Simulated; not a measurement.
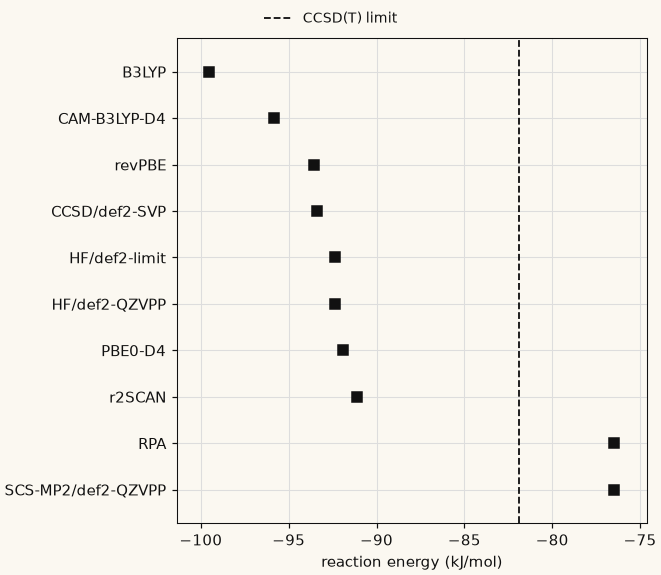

Electronic reaction energy of CH₃B₂I (IB1BC1) + GeHOCl₂F ([OH][Ge]([F])([Cl])[Cl]) → CH₄B₂O (OB1BC1) + GeICl₂F ([F][Ge]([Cl])([Cl])[I]) (SMILES in brackets) at several levels (functionals in def2-TZVPP unless a basis is named), isolated molecules at PBE0-D4 triple-zeta geometries, minima by their frequencies, no zero-point or thermal terms. The line is frozen-core CCSD(T) at the basis limit (MP2 extrapolated from triple and quadruple zeta, plus CCSD(T) less MP2 in a smaller set). RPA holds a correlation term that converges slowly with the basis, so part of the distance to the limit is basis error. No dispersion term is added to B3LYP, revPBE and r2SCAN. The distance of CCSD/def2-SVP and SCS-MP2/def2-QZVPP to the limit includes basis error. Core potentials past Kr. The limit lies 5.4 kJ/mol from CCSD(T)/def2-TZVPP, so the line itself is uncertain by a part of that.

Q: What do zero-point energy and temperature add?

A: Zero-point change 3.0 kJ/mol; at 298.15 K and 1 bar the CCSD(T) limit plus thermal terms gives an enthalpy of reaction of −79.3 and a free energy of −76.0 kJ/mol (harmonic PBE0-D4 modes, ideal gas).

Q: Which level comes closest to the line (CCSD(T) limit), and which misses most?

A: Closest RPA (−76.5 kJ/mol) and SCS-MP2/def2-QZVPP (−76.5 kJ/mol), against −81.9 kJ/mol; farthest B3LYP (−99.5 kJ/mol).

Note: no scalar relativity up to krypton; outer-core shells are correlated without core-valence functions, which makes the correlated values less sure; spin-orbit coupling is left out, and with I it can shift these values.
